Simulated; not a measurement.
# Band structure of 2H-LaBr₂ monolayer by spin

2H-LaBr₂ monolayer; a = 4.083 Å in the plane. Calculated with the PBE functional (a plane-wave cutoff of 420 eV and 12 × 12 × 1 k-points). The cell of 3 atoms carries a moment of 1.00 μB. Zero is the Fermi level, the same for both spins.

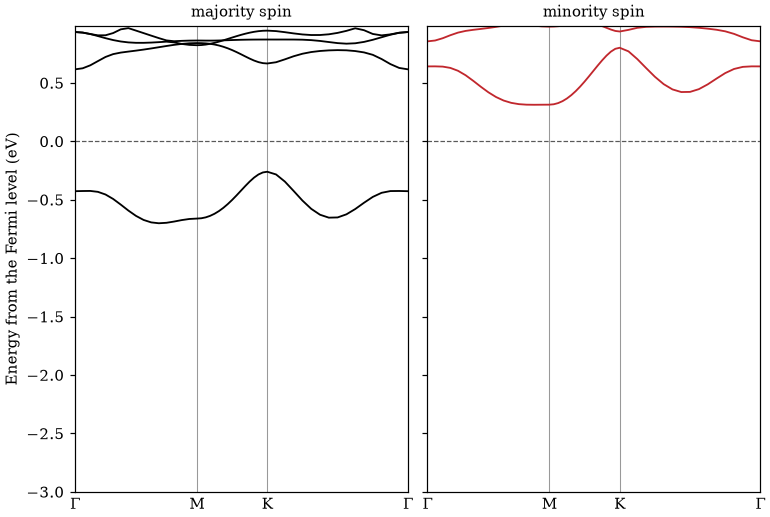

The majority spin has a gap of 0.88 eV at the Fermi level on these lines, from −0.26 to 0.62 eV. The minority spin has a gap of 4.22 eV at the Fermi level on these lines, from −3.91 to 0.31 eV. The bands are those of this one magnetic state; whether another order of the moments lies lower isn't tested here. The run leaves out spin–orbit coupling, which splits some of these bands by up to a few tenths of an eV.

Run time: 28 s on 2 threads of Arm Neoverse V1, shared host (SCF, bands and DOS, PBE-D3(BJ), spin-polarised, LaBr2, 3 atoms, k-mesh 12×12×1, cutoff 420 eV).
